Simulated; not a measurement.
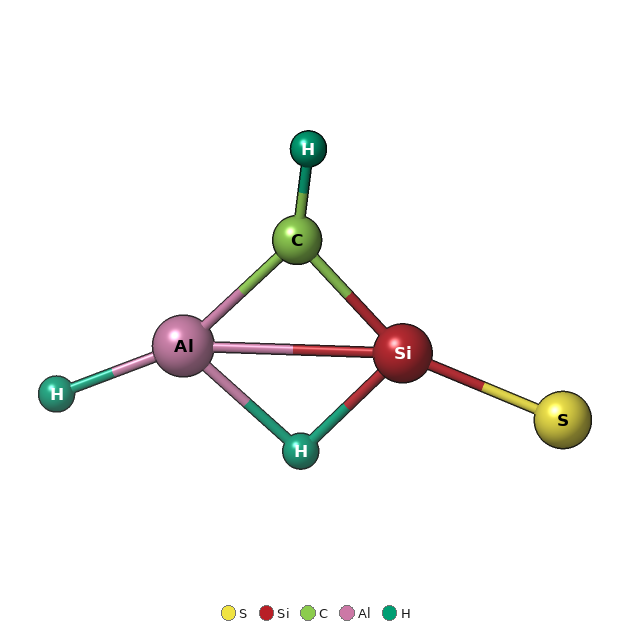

The geometry was computed by an optimisation with PBE0-D4/def2-TZVP. No frequency run is at hand to confirm it as a minimum. Method: RKS PBE0-D4/def2-TZVPP.

### Estimate the HOMO–LUMO gap.

5.30 eV.

### Estimate the HOMO energy (Kohn–Sham orbital).

−6.83 eV.

### Give the dispersion correction at this level.

−15.5 kJ/mol.

The PBE0-D4/def2-TZVPP run behind this (7 atoms in its input) took 4 s (wall time) on 2 threads of Arm Neoverse V1. The host was shared, so the time is rough. The program was a development build.
